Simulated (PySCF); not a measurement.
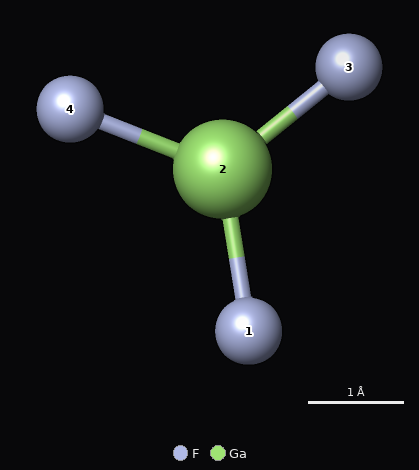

The input geometry (ball-and-stick view, seen on its broad side; atoms are numbered from 1 in the order of the input). Sticks mark near contacts.

Run report: GaF3, NMR shielding calculation

GaF3, SMILES [F][Ga]([F])[F], computed with GIAO PBE0/pcSseg-1 NMR shielding, non-relativistic, gas phase (PySCF 2.14.0).

The geometry comes from this level: GFN2-xTB. It belongs to a series of runs on one base structure; here: PBE0/pcSseg-1; guess huckel; conv 1e-06. Figures and captions count atoms from 1; the log counts them from 0 in places.

Input:
```
{"job": {"kind": "nmr", "xc": "PBE0", "basis": "pcSseg-1", "pop": false, "scf": {"guess": "huckel", "conv": 1e-06}}, "charge": 0, "multiplicity": 1}
F     -1.069374    -1.358749    -0.027557
Ga     0.002642     0.001571    -0.005781
F      1.716926    -0.248516     0.006825
F     -0.639961     1.610467     0.003659
```

The first line tells a small driver script what to run in PySCF; the rest is the geometry in Å.

Hardware: 1 CPU thread, shared host.

Launch command:
```bash
OMP_NUM_THREADS=1 python <driver script> task.json out
```

Log:
```
final grid: 48104 points
cycle   1  E = -2222.5670107711  dE =  6.406e-01  |g| = 2.688e+00  |ddm| = 2.811e+00
cycle   2  E = -2221.7423371144  dE =  8.247e-01  |g| = 3.962e+00  |ddm| = 3.085e+00
cycle   3  E = -2223.7041850329  dE = -1.962e+00  |g| = 4.910e-01  |ddm| = 1.396e+00
cycle   4  E = -2223.7411803584  dE = -3.700e-02  |g| = 1.770e-01  |ddm| = 2.924e-01
cycle   5  E = -2223.7433847533  dE = -2.204e-03  |g| = 2.308e-02  |ddm| = 8.034e-02
cycle   6  E = -2223.7434425447  dE = -5.779e-05  |g| = 3.213e-03  |ddm| = 1.382e-02
cycle   7  E = -2223.7434437869  dE = -1.242e-06  |g| = 4.147e-04  |ddm| = 1.289e-03
cycle   8  E = -2223.7434437913  dE = -4.374e-09  |g| = 3.147e-04  |ddm| = 3.117e-04
converged SCF energy = -2223.7434437913

GIAO shielding tensors (ppm)
atom      isotropic    diamagn.    paramagn.     s11        s22        s33       span
  0 F      362.642     473.817    -111.175    282.178    359.002    446.747    164.569
  1 Ga    1661.800    2639.366    -977.566   1376.409   1804.265   1804.726    428.316
  2 F      362.598     473.808    -111.210    282.069    358.942    446.784    164.714
  3 F      362.621     473.806    -111.185    282.082    358.975    446.807    164.725
```

Key numbers:

| quantity | value |
| --- | --- |
| outcome | converged |
| total energy | −2223.743444 hartree |
| HOMO | −11.76 eV |
| LUMO | −2.48 eV |
| dipole moment | 0.00 D |
| isotropic shielding, F | 362.6 ppm |
| isotropic shielding, Ga | 1661.8 ppm |
| wall time | 3.5 s |
| peak memory | 0.39 GiB |

Notes:

Settings chosen away from the usual ones: PBE0/pcSseg-1; guess huckel; conv 1e-06. Spin–orbit coupling is left out, which matters for the heavy atoms.

Hardware used: one thread of Arm Neoverse V1. The machine was shared with other jobs.
